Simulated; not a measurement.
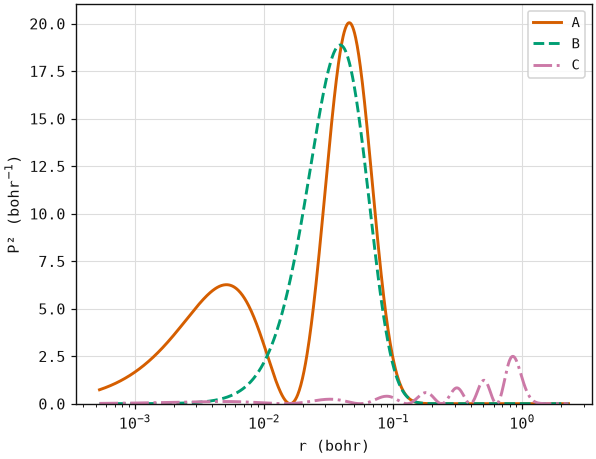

The Pu⁸⁸⁺ ion; electrons: [He] 2s2 2p1 7s1. Method: scalar-relativistic Kohn-Sham, PBE, spin-unpolarised, spherical densities, finite nucleus; computed with the in-house radial solver.

```
Z 94
configuration [He] 2s2 2p1 7s1
relativity scalar-relativistic
functional pbe,pbe
spin unpolarised
nucleus finite rms 5.8948 fm
c 137.035999084
```

The plot shows the radial probability densities P² of 2s, 7s and 2p.

**Which curve belongs to which orbital?**

A is 2s; B is 2p; C is 7s. 2p: outer maximum at 0.0390 bohr, ⟨r⟩ = 0.0498 bohr, 0 nodes, eigenvalue −29.69 keV; 2s: outer maximum at 0.0458 bohr, ⟨r⟩ = 0.0538 bohr, 1 node, eigenvalue −33.59 keV; 7s: outer maximum at 0.846 bohr, ⟨r⟩ = 0.762 bohr, 6 nodes, eigenvalue −2370 eV.

The run behind this took 0.07 s on one thread (processor not recorded).
